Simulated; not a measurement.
# Glassy CaAl2SiO6 (120 atoms): cost and accuracy of settings, part 2 of 4

Aim: see how far forces, energy, pressure and gap of glassy CaAl2SiO6 (120 atoms) move when the settings change, and what each change costs. A setting counts as converged where the r.m.s. difference of forces stays under 1 % of the r.m.s. force.

Kohn-Sham DFT, PBE, PAW (set soft_2), plane waves.

The cell: 24 Al, 12 Ca, 72 O and 12 Si. The quench rate of 20 K/ps far exceeds what a furnace or splat quench reaches. The network of bonds at the start is that of the classical potential that made the cell. Only the Γ point is sampled, in a cell whose shortest periodic width is 11 Å.

So far. Step 3 (Functional PBEsol): Forces differ from the reference by 35 meV/Å r.m.s., 2.8 % of their size; the pressure by -3.7 GPa and the gap by -0.11 eV. Step 4 (Cutoff 500 eV): Forces differ from the reference by 0.66 meV/Å r.m.s., 0.052 % of their size, well within a tolerance of 1 %; the energy by -3.0 meV/atom.

### 5. Cutoff 350 eV

A lower cutoff means fewer plane waves; the question is what that does to the forces. It goes from 420 to 350 eV.

The input, input.yaml:

```yaml
crystal:
  lattice:
    - [11.24782, 0.0, 0.0]
    - [0.0, 11.24782, 0.0]
    - [0.0, 0.0, 11.24782]
  atoms:
    [... the 120 atom lines of step 2 ...]
kpoints:
  mp_grid: { grid: [1, 1, 1] }
hamiltonian:
  xc: pbe
scf:
  occupations: { method: fixed }
output:
  forces: true
  stress: true
  populations: true
  dos:
    method: { smearing: { sigma: 0.1 } }
    de: 0.1
    projected: { site_lists: { Al: [Al], Ca: [Ca], O: [O], Si: [Si] } }
  eigenvalues: true
basis:
  ecutwfc: "350 eV"
```

Command:

```bash
dft run input.yaml --threads 8 --pin off --max-ram 15872MiB --backend cpu --events-out ev --progress --plain --runs-dir out
```

The log of the run:

```text
Warning: basis.ecutwfc = 350 eV is below the records' recommended 420 eV, and the density's cutoff is lower with it unless basis.ecutrho_ratio is high enough to keep the records' density cutoff: compare with a run at a higher cutoff
[...]
Crystal: 120 atoms, lattice volume = 1423.001 Å³
Basis set: ecut = 350 eV, 21247 PW (Γ), exchange–correlation on 144×144×144 points (8 copies of the dense FFT grid, shifted against one another)
Bands: 456, of which v1, the nominal top of the filled ones, is band 336 counted from 1 (335 counted from 0)
Symmetry: 1 space group operations
[...]
k-points: 1
[...]
SCF iter   1: F=—  HF=-83337.373944 eV  |F-HF|=—  |Δ(HF+E_count)|=         —  Δρ=5.51e-3  dr2=1.79e-1  ethr=1.77e-3  ⟨swp⟩=6.0  Hψ=1618  notcnv=0  defer=118
[...]
SCF iter   9: F=—  HF=-83337.447065 eV  |F-HF|=—  |Δ(HF+E_count)|=   5.33e-7  Δρ=3.36e-6  dr2=1.44e-7  ethr=1.15e-10  ⟨swp⟩=2.0  Hψ=565  notcnv=0  defer=117
SCF iter  10: F=-83337.447065 eV  HF=-83337.447065 eV  |F-HF|=9.15e-9  |Δ(HF+E_count)|=   3.96e-8  Δρ=1.27e-6  dr2=2.18e-8  ethr=1.49e-11  ⟨swp⟩=19.0  Hψ=3306  notcnv=0
SCF 1 converged in 10 iterations: F = -83337.447065 eV  dr2 = 2.18e-8
[...]
SCF converged after 10 iterations
Free energy (F): -83337.447065 eV
[...]
Internal energy: -83337.447065 eV  (E = F + TS)
E sigma→0 (E₀):  -83337.447065 eV
Fermi energy:    5.925660 eV
[...]
Σ components = -83337.447065   (vs F -83337.447065, Δ=0.00e0)
--- Forces (eV/Å), atoms counted from 1 ---
  atom   1  Al    -1.81208027    -0.33451286     0.42044781
  atom   2  Al     0.04807259     0.05945149     1.38339470
  atom   3  Al     1.10024949     0.23081776    -1.79908805
  atom   4  Al    -1.77346280    -0.71963578    -1.34922918
[...]
atom 120  Si    -0.18996357    -0.96728010     0.96521166
  max |Σ_I F_I| component: 1.39e-4 eV/Å
--- Stress (GPa, compression-positive) ---
        9.189147       2.279152       0.898720
        2.279142       7.719829      -0.848996
        0.898710      -0.848994       9.446372
  P = ⅓ Tr σ = 8.7851 GPa (87.851 kbar)
--- Band table (eV) ---
[...]
--- Löwdin populations: 120 sites ---
  site symbol       q [e]
     0     Al      1.6395
     1     Al      1.6960
     2     Al      1.8139
[...]
119     Si      2.2865
  spilling = 0.011641 (of n_electrons = 672.000000)
```

Elapsed: 11 s, on 8 threads of Intel Xeon Platinum 8259CL at 2.50GHz (Skylake/Cascade Lake), shared host; peak memory 1.8 GiB.

The program notes that the cutoff lies under the one recommended for these potentials.

Forces differ from the reference by 8.1 meV/Å r.m.s., 0.64 % of their size, within a tolerance of 1 %; the energy by +51 meV/atom, the pressure by -0.083 GPa and the gap by -0.0092 eV.

### 6. Functional HSE06

HSE06 mixes in a quarter of exact exchange at short range, which counters self-interaction, at a higher cost.

This step: Kohn-Sham DFT, HSE06, PAW (set soft_2), plane waves.

input.yaml, the sections that differ from step 5:

```yaml
hamiltonian:
  xc: hse06
output:
  forces: true
  stress: true
  populations: true
  dos:
    method: { smearing: { sigma: 0.08 } }
    de: 0.1
    projected: { site_lists: { Al: [Al], Ca: [Ca], O: [O], Si: [Si] } }
  eigenvalues: true
# crystal, kpoints, scf: as in step 5
# basis: removed
```

The log of the run:

```text
Warning: output.stress: scf.convergence.dr2_threshold = 1e-7 eV (the SCF's general default) is looser than the 1.6e-9 eV advised for a printed stress (1e-10 eV for each atom of the cell: 120, of which 16 are counted). What an SCF threshold leaves in a stress goes as its square root, and in the free energy as the threshold itself, and one threshold admits the most on a small cell: [...]
Warning: output.stress: scf.exx.energy_threshold = 1e-6 eV is looser than the 1.6e-7 eV advised for a stress under a hybrid functional (1e-8 eV for each atom of the cell: 120, of which 16 are counted). Every SCF of the exchange loop can meet its threshold on dr2 while the loop round them stops early: [...]
exact exchange: scf.exx.singularity resolves to wigner_seitz, which cuts the screened interaction at the faces of the exchange supercell's Wigner-Seitz cell, so that each pair interacts once, at the shortest of its separations (the periodic images that this leaves out come, [...]
[...]
davidson cushion auto → on  (no smearing: the cushion is to keep the highest requested band from converging to the state above it; pin scf.eigensolver.cushion to override)
Crystal: 120 atoms, lattice volume = 1423.001 Å³
Basis set: ecut = 420 eV, 27825 PW (Γ), exchange–correlation on 160×160×160 points (8 copies of the dense FFT grid, shifted against one another)
Bands: 456, of which v1, the nominal top of the filled ones, is band 336 counted from 1 (335 counted from 0)
Symmetry: 1 space group operations
[...]
k-points: 1
[...]
SCF iter   1: F=—  HF=-83343.448475 eV  |F-HF|=—  |Δ(HF+E_count)|=         —  Δρ=2.43e-3  dr2=1.28e-1  ethr=1.77e-3  ⟨swp⟩=10.0  Hψ=2892  notcnv=0
[...]
SCF iter   4: F=-83343.453617 eV  HF=-83343.453720 eV  |F-HF|=1.03e-4  |Δ(HF+E_count)|=   3.96e-3  Δρ=2.83e-4  dr2=8.00e-4  ethr=4.44e-7  ⟨swp⟩=4.0  Hψ=1349  notcnv=0
SCF 1 stopped early in 4 iterations: F = -83343.453617 eV  dr2 = 8.00e-4
[...]
Exchange kernel: α = 0.2500, screened, ω = 0.2079 Å⁻¹, Wigner–Seitz truncation, v(0) = 956.7972 eV·Å³, q-mesh 1×1×1, nearest image of the exchange supercell L = 11.25 Å, pair-density grid 60×60×60, without the augmentation charges, whose exchange is taken in its separable form (sized by the pseudopotential files, [...]
Frozen-core exchange: fock
SCF iter   1: F=—  HF=-83363.051514 eV  |F-HF|=—  |Δ(HF+E_count)|=         —  Δρ=7.28e-3  dr2=8.32e-1  ethr=1.19e-6  ⟨swp⟩=10.0  Hψ=2752  notcnv=0
[...]
SCF iter   6: F=—  HF=-83362.969094 eV  |F-HF|=—  |Δ(HF+E_count)|=   8.14e-4  Δρ=2.73e-4  dr2=1.10e-3  ethr=3.93e-7  ⟨swp⟩=4.0  Hψ=1294  notcnv=0
SCF iter   7: F=-83362.968799 eV  HF=-83362.968816 eV  |F-HF|=1.71e-5  |Δ(HF+E_count)|=   2.78e-4  Δρ=4.57e-5  dr2=2.90e-5  ethr=1.49e-7  ⟨swp⟩=4.0  Hψ=1078  notcnv=0
SCF 2 stopped early in 7 iterations: F = -83362.968799 eV  dr2 = 2.90e-5
  Residual-converged pass: ⟨swp⟩=4.0  Hψ=1439  notcnv=0  max |occ|·‖R‖ = 4.6e-6 eV (tolerance 6.7e-6 eV)  dr2=2.81e-5  dr2_onsite=1.57e-6  max |Δocc| = 0.0e0
[...]
hybrid outer 1: dexx = +2.502e-1 eV, tail = 2.89e-4 eV
[...]
Frozen-core exchange: fock
SCF iter   1: F=—  HF=-83362.965594 eV  |F-HF|=—  |Δ(HF+E_count)|=         —  Δρ=3.49e-5  dr2=1.13e-5  ethr=2.15e-7  ⟨swp⟩=7.0  Hψ=1258  notcnv=0
[...]
SCF iter   5: F=-83362.965598 eV  HF=-83362.965598 eV  |F-HF|=3.49e-10  |Δ(HF+E_count)|=   3.39e-9  Δρ=6.84e-7  dr2=5.98e-9  ethr=9.15e-12 (applied; sched 4.00e-12)  ⟨swp⟩=3.0  Hψ=1104  notcnv=0
SCF 3 converged in 5 iterations: F = -83362.965598 eV  dr2 = 5.98e-9
[...]
hybrid outer 2: dexx = +4.365e-6 eV, tail = 5.10e-8 eV, Δε = 2.46e-3 eV (about 3.43e-5 eV left of the loop's levels), ΔF = 4.65e-3 eV/Å (tail 3.14e-4)
hybrid SCF converged: 2 outer / 12 inner (+4 warm-up), last move |dexx| = 4.36e-6 eV, tail = 5.10e-8 eV
Stability not checked: this state was not tested for a lower state beside it, because the functional holds exact exchange (a hybrid, or Hartree-Fock), whose exchange loop this test does not read (fock_operator; see scf.lower_state_search)
Free energy (F): -83362.965598 eV
Frozen-core exchange: fock
[...]
Internal energy: -83362.965598 eV  (E = F + TS)
E sigma→0 (E₀):  -83362.965598 eV
Fermi energy:    4.720291 eV
[...]
Σ components = -83362.965598   (vs F -83362.965598, Δ=0.00e0)
--- Forces (eV/Å), atoms counted from 1 ---
  atom   1  Al    -1.63693242    -0.07196793     0.58460272
  atom   2  Al     0.07187355    -0.04032770     1.38359613
  atom   3  Al     0.94972636     0.09675810    -1.85743094
  atom   4  Al    -1.96760562    -0.85422422    -1.38941688
[...]
atom 120  Si    -0.09498177    -0.96346115     0.85260548
  max |Σ_I F_I| component: 4.94e-4 eV/Å
--- Stress (GPa, compression-positive) ---
        4.497681       2.307912       0.861371
        2.307905       2.957351      -1.003828
        0.861363      -1.003827       4.672919
  P = ⅓ Tr σ = 4.0427 GPa (40.427 kbar)
--- Band table (eV) ---
[...]
--- Löwdin populations: 120 sites ---
  site symbol       q [e]
     0     Al      1.5865
     1     Al      1.6472
     2     Al      1.7635
[...]
119     Si      2.2314
  spilling = 0.011582 (of n_electrons = 672.000000)
```

The job ended after 3.1 min (8 threads; peak memory 5.6 GiB).

The program notes that the exchange threshold is loose for the stress and the SCF threshold is loose for the stress.

Forces differ from the reference by 152 meV/Å r.m.s., 12 % of their size; the pressure by -4.8 GPa and the gap by +1.6 eV. It took 3.1 min and 16 cycles; the reference's time can't be set against it, since the two runs asked for unlike analyses.

Numbers from this run:

```
free energy                                      : -83362.9656 eV
free energy per atom                             : -694.6914 eV/atom
SCF cycles                                       : 16
pressure                                         : 4.043 GPa
r.m.s. force component                           : 1.202 eV/Å
longest force                                    : 7.383 eV/Å
Fermi energy                                     : 4.72 eV
gap (highest filled to lowest empty level) : 5.099 eV
spilling of the projection                       : 0.01158
```

Length of the force by element and coordination:

| element | coordination | atoms | mean length of the force (eV/Å) | spread | least | most |
| --- | --- | --- | --- | --- | --- | --- |
| Al | all | 24 | 1.94 | 0.762 | 0.541 | 3.45 |
| Al | 4 | 16 | 1.99 | 0.836 | 0.541 | 3.45 |
| Al | 5 | 7 | 1.96 | 0.507 | 1.05 | 2.73 |
| Al | 6 | 1 | 0.988 | 0 | 0.988 | 0.988 |
| Ca | all | 12 | 0.731 | 0.338 | 0.331 | 1.50 |
| Ca | 5 | 2 | 0.396 | 0.0579 | 0.338 | 0.454 |
| Ca | 6 | 6 | 0.652 | 0.249 | 0.331 | 0.989 |
| Ca | 7 | 4 | 1.02 | 0.319 | 0.606 | 1.50 |
| O | all | 72 | 1.64 | 1.12 | 0.252 | 7.38 |
| O | 2 | 8 | 1.93 | 1.08 | 0.886 | 4.44 |
| O | 3 | 46 | 1.52 | 0.848 | 0.308 | 4.61 |
| O | 4 | 17 | 1.84 | 1.64 | 0.252 | 7.38 |
| O | 5 | 1 | 1.08 | 0 | 1.08 | 1.08 |
| Si | all | 12 | 2.82 | 1.57 | 1.29 | 6.82 |

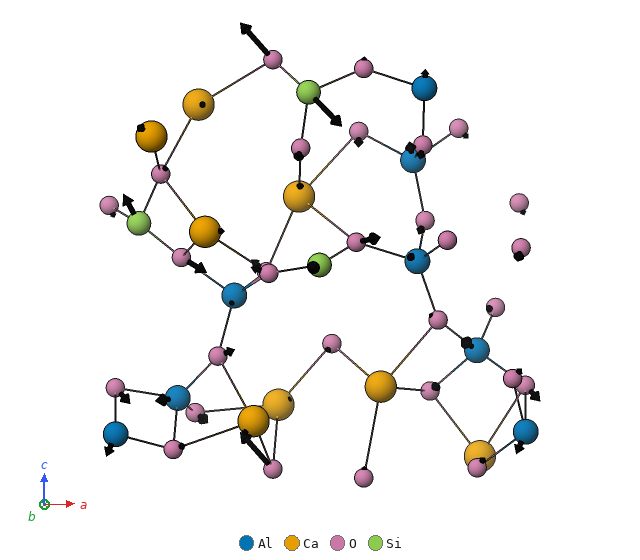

Forces as arrows; the longest in the cell is 7.38 eV/Å. Drawn is a slice 4 Å thick, seen along the normal of the ac plane. Bonds to atoms that aren't drawn are left out.

Löwdin charges by element and coordination (they lack the spilled electrons, 0.065 e an atom on average):

| element | coordination | atoms | mean charge (e) | spread | least | most |
| --- | --- | --- | --- | --- | --- | --- |
| Al | all | 24 | 1.34 | 0.0487 | 1.23 | 1.41 |
| Al | 4 | 16 | 1.34 | 0.0559 | 1.23 | 1.41 |
| Al | 5 | 7 | 1.34 | 0.0309 | 1.28 | 1.36 |
| Al | 6 | 1 | 1.33 | 0 | 1.33 | 1.33 |
| Ca | all | 12 | 1.81 | 0.0139 | 1.78 | 1.82 |
| Ca | 5 | 2 | 1.81 | 0.0011 | 1.81 | 1.81 |
| Ca | 6 | 6 | 1.80 | 0.0172 | 1.78 | 1.82 |
| Ca | 7 | 4 | 1.81 | 0.0114 | 1.79 | 1.82 |
| O | all | 72 | -0.931 | 0.0776 | -1.18 | -0.771 |
| O | 2 | 8 | -0.896 | 0.0566 | -1.02 | -0.834 |
| O | 3 | 46 | -0.917 | 0.0673 | -1.10 | -0.771 |
| O | 4 | 17 | -0.981 | 0.0877 | -1.18 | -0.840 |
| O | 5 | 1 | -1.02 | 0 | -1.02 | -1.02 |
| Si | all | 12 | 1.75 | 0.0386 | 1.69 | 1.83 |

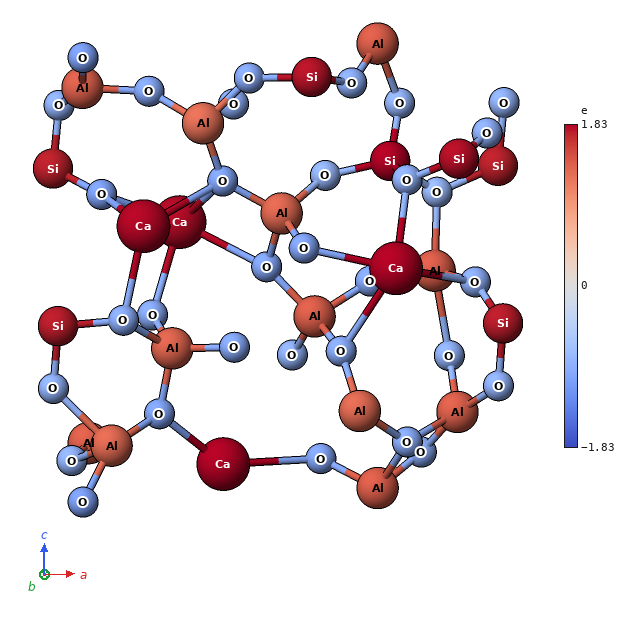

Atoms coloured by Löwdin charge. Drawn is a slice 4 Å thick, seen along the normal of the ac plane. Bonds to atoms that aren't drawn are left out.

Density of states as counts of states in windows of 1 eV (from the Fermi level), total and the larger projections:

| from (eV) | to (eV) | total | O p | O s |
| --- | --- | --- | --- | --- |
| -18 | -17 | 19.3 | 0.1 | 15.6 |
| -17 | -16 | 2.0 | 0.0 | 1.6 |
| -16 | -11 | 0.0 | 0.0 | 0.0 |
| -11 | -10 | 1.9 | 1.3 | 0.1 |
| -10 | -9 | 4.1 | 2.8 | 0.2 |
| -9 | -8 | 13.8 | 9.9 | 0.7 |
| -8 | -7 | 12.9 | 9.8 | 0.3 |
| -7 | -6 | 33.3 | 25.9 | 0.8 |
| -6 | -5 | 44.0 | 35.1 | 1.1 |
| -5 | -4 | 61.1 | 51.6 | 1.3 |
| -4 | -3 | 70.5 | 63.0 | 1.1 |
| -3 | -2 | 78.0 | 72.5 | 0.7 |
| -2 | -1 | 71.1 | 67.5 | 0.4 |
| -1 | 0 | 39.4 | 37.6 | 0.2 |
| 0 | 1 | 1.9 | 1.8 | 0.0 |
| 1 | 4 | 0.0 | 0.0 | 0.0 |
| 4 | 5 | 0.1 | 0.0 | 0.0 |

The curve was stored every 0.100 eV, coarse against its broadening of 0.08 eV, so these counts are rough.

With fixed occupations the program's Fermi level is the highest filled level; weight inside the gap is the broadening of levels at its edges.

Between -26 and -18 eV lie 195 more states.

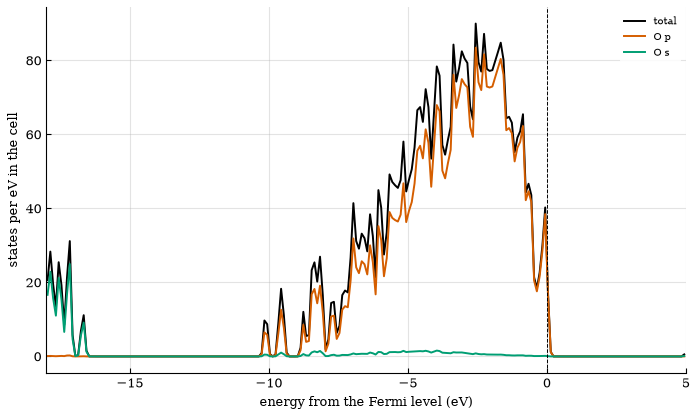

Total and projected density of states, with the broadening of the input.

The levels nearest the highest filled one (over half full), pooled over k-points and spins:

| level less the highest filled one (eV) | occupation |
| --- | --- |
| -0.297 | 2 |
| -0.213 | 2 |
| -0.131 | 2 |
| -0.0705 | 2 |
| -0.0564 | 2 |
| 0 | 2 |
| 5.10 | 0 |
| 6.13 | 0 |
| 6.25 | 0 |
| 6.38 | 0 |
| 6.57 | 0 |
| 6.73 | 0 |

### 7. Dispersion D3(BJ)+ATM

Semilocal functionals miss long-range dispersion, so a term for it is added. Such a term doesn't depend on the density, so the levels stay.

This step: Kohn-Sham DFT, PBE+D3(BJ) with three-body term, PAW (set soft_2), plane waves.

Edit input.yaml of step 6 so:

```diff
@@ -10,3 +10,4 @@
 hamiltonian:
-  xc: hse06
+  xc: pbe
+  dispersion: d3bjatm
 scf:
@@ -16,3 +17,3 @@
   stress: true
-  populations: true
+  populations: intrinsic
   dos:
```

The log of the run:

```text
[...]
Crystal: 120 atoms, lattice volume = 1423.001 Å³
Basis set: ecut = 420 eV, 27825 PW (Γ), exchange–correlation on 160×160×160 points (8 copies of the dense FFT grid, shifted against one another)
Bands: 456, of which v1, the nominal top of the filled ones, is band 336 counted from 1 (335 counted from 0)
Symmetry: 1 space group operations
[...]
k-points: 1
[...]
SCF iter   1: F=—  HF=-83365.079044 eV  |F-HF|=—  |Δ(HF+E_count)|=         —  Δρ=2.35e-3  dr2=1.26e-1  ethr=1.77e-3  ⟨swp⟩=6.0  Hψ=1618  notcnv=0  defer=118
[...]
SCF iter   8: F=—  HF=-83365.089624 eV  |F-HF|=—  |Δ(HF+E_count)|=   1.79e-6  Δρ=9.54e-6  dr2=1.06e-6  ethr=3.38e-10  ⟨swp⟩=2.0  Hψ=612  notcnv=0  defer=117
SCF iter   9: F=-83365.089624 eV  HF=-83365.089624 eV  |F-HF|=1.73e-8  |Δ(HF+E_count)|=   2.20e-8  Δρ=2.07e-6  dr2=5.84e-8  ethr=1.49e-11  ⟨swp⟩=17.0  Hψ=3591  notcnv=0
SCF 1 converged in 9 iterations: F = -83365.089624 eV  dr2 = 5.84e-8
[...]
SCF converged after 9 iterations
Free energy (F): -83365.089624 eV
[...]
Internal energy: -83365.089624 eV  (E = F + TS)
E sigma→0 (E₀):  -83365.089624 eV
Fermi energy:    5.924998 eV
[...]
Σ components = -83365.089624   (vs F -83365.089624, Δ=0.00e0)
--- Forces (eV/Å), atoms counted from 1 ---
  atom   1  Al    -1.77962799    -0.31799597     0.43700291
  atom   2  Al     0.04500634     0.05061797     1.37875844
  atom   3  Al     1.09665042     0.22380087    -1.79341853
  atom   4  Al    -1.77384282    -0.70664826    -1.33069497
[...]
atom 120  Si    -0.18498780    -0.97273731     0.96970897
  max |Σ_I F_I| component: 1.11e-4 eV/Å
--- Stress (GPa, compression-positive) ---
        6.898065       2.271632       0.900773
        2.271622       5.447472      -0.854853
        0.900763      -0.854851       7.170158
  P = ⅓ Tr σ = 6.5052 GPa (65.052 kbar)
--- Band table (eV) ---
[...]
--- intrinsic populations: 120 sites ---
  site symbol       q [e]
     0     Al      1.6547
     1     Al      1.7091
     2     Al      1.8304
[...]
119     Si      2.3068
  spilling = 0.000000 (of n_electrons = 672.000000)
```

It took 13 s on 8 threads; peak memory 2.2 GiB.

Forces differ from the reference by 5.7 meV/Å r.m.s., 0.46 % of their size; the pressure by -2.4 GPa.

### 8. Norm-conserving potentials (1240 eV)

Another set of potentials is tried, to see how much of the result hangs on them. Both sets freeze the same number of core electrons. Besides, the cutoff goes from 420 to 1240 eV.

This step: Kohn-Sham DFT, PBE, norm-conserving pseudopotentials, plane waves.

input.yaml, the sections that differ from step 7:

```yaml
hamiltonian:
  xc: pbe
  pseudopotentials: { kind: nc }
output:
  forces: true
  stress: true
  populations: true
  dos:
    method: { smearing: { sigma: 0.1 } }
    de: 0.1
    projected: { site_lists: { Al: [Al], Ca: [Ca], O: [O], Si: [Si] } }
  eigenvalues: true
# crystal, kpoints, scf: as in step 7
```

The log of the run:

```text
[...]
Crystal: 120 atoms, lattice volume = 1423.001 Å³
Basis set: ecut = 1240 eV, 140905 PW (Γ), exchange–correlation on 270×270×270 points (8 copies of the dense FFT grid, shifted against one another)
Bands: 456, of which v1, the nominal top of the filled ones, is band 336 counted from 1 (335 counted from 0)
Symmetry: 1 space group operations
[...]
k-points: 1
[...]
SCF iter   1: F=—  HF=-51685.272394 eV  |F-HF|=—  |Δ(HF+E_count)|=         —  Δρ=1.06e-1  dr2=1.94e2  ethr=3.10e-3  ⟨swp⟩=11.0  Hψ=2253  notcnv=0  defer=117
[...]
SCF iter  12: F=—  HF=-51618.385950 eV  |F-HF|=—  |Δ(HF+E_count)|=   1.41e-6  Δρ=3.62e-6  dr2=1.83e-7  ethr=1.80e-10  ⟨swp⟩=2.0  Hψ=668  notcnv=0  defer=118
SCF iter  13: F=-51618.385950 eV  HF=-51618.385951 eV  |F-HF|=5.11e-8  |Δ(HF+E_count)|=   1.70e-7  Δρ=2.90e-6  dr2=8.64e-8  ethr=1.49e-11  ⟨swp⟩=24.0  Hψ=4440  notcnv=0
SCF 1 converged in 13 iterations: F = -51618.385950 eV  dr2 = 8.64e-8
SCF converged after 13 iterations
Free energy (F): -51618.385950 eV
[...]
Internal energy: -51618.385950 eV  (E = F + TS)
E sigma→0 (E₀):  -51618.385950 eV
Fermi energy:    5.933056 eV
[...]
Σ components = -51618.385950   (vs F -51618.385950, Δ=0.00e0)
--- Forces (eV/Å), atoms counted from 1 ---
  atom   1  Al    -1.82820961    -0.34770101     0.42501459
  atom   2  Al     0.04811151     0.06125758     1.35703102
  atom   3  Al     1.10038188     0.24049000    -1.78739182
  atom   4  Al    -1.76668808    -0.71595594    -1.32972562
[...]
atom 120  Si    -0.18134545    -0.96499440     0.95592687
  max |Σ_I F_I| component: 1.19e-4 eV/Å
--- Stress (GPa, compression-positive) ---
        9.185107       2.288989       0.919670
        2.288989       7.704618      -0.856893
        0.919670      -0.856893       9.440211
  P = ⅓ Tr σ = 8.7766 GPa (87.766 kbar)
--- Band table (eV) ---
[...]
--- Löwdin populations: 120 sites ---
  site symbol       q [e]
     0     Al      1.6758
     1     Al      1.7329
     2     Al      1.8525
[...]
119     Si      2.2431
  spilling = 0.011681 (of n_electrons = 672.000000)
```

Elapsed: 60 s, on 8 threads; peak memory 7.8 GiB.

Forces differ from the reference by 15 meV/Å r.m.s., 1.2 % of their size; the pressure by -0.092 GPa and the gap by -0.0076 eV. It took 60 s and 13 cycles; the reference's time can't be set against it, since the two runs asked for unlike analyses.

### 9. Another try, on a changed input

A doubtful change is made on purpose, to see how the program answers.

This step: Kohn-Sham DFT, PBE, PAW (set soft_2), plane waves.

input.yaml, the sections that differ from step 8:

```yaml
hamiltonian:
  xc: pbe
scf:
  occupations: { method: fixed }
  mixing_beta: 60
  max_iter: 100
output:
  forces: true
# crystal, kpoints: as in step 8
```

The log of the run:

```text
Error: YAML parse error: error: line 133 column 3: unknown field `mixing_beta`, expected one of max_iter, algorithm, n_extra_bands, self_checks, convergence, lower_state_search, omitted_lower_state_checks, lower_solution_reach, mixing, occupations, eigensolver, initial_density, exx
   --> <input>:133:3
    |
131 | scf:
132 |   occupations: { method: fixed }
133 |   mixing_beta: 60
    |   ^ unknown field `mixing_beta`, expected one of max_iter, algorithm, n_extra_bands, self_checks, convergence, lower_state_search, omitted_lower_state_checks, lower_solution_reach, mixing, occupations, eigensolver, initial_density, exx
134 |   max_iter: 100
135 | output:
    |
```

Wall time 0.03 s (8 threads); peak memory 0.03 GiB.

The run ended with an error.

The program's message: “Error: YAML parse error: error: line 133 column 3: unknown field `mixing_beta`, expected one of max_iter, algorithm, n_extra_bands, self_checks, convergence, lower_state_search, omitted_lower_state_ch …”

The fault in the input: a keyword of another program (scf.mixing_beta = 60). The fix is to take the foreign keyword out.

(Part 2 of 4 ends here.)

[Logs are printed without paths, hosts, clocks, repeated set-up lines and the standing remarks that a program may print on its own settings, such as how far it seeks lower states.]

[Hosts, paths, dates, database ids (printed as entryN), source tags and the programs' standing remarks are cut or masked in the printed files.]
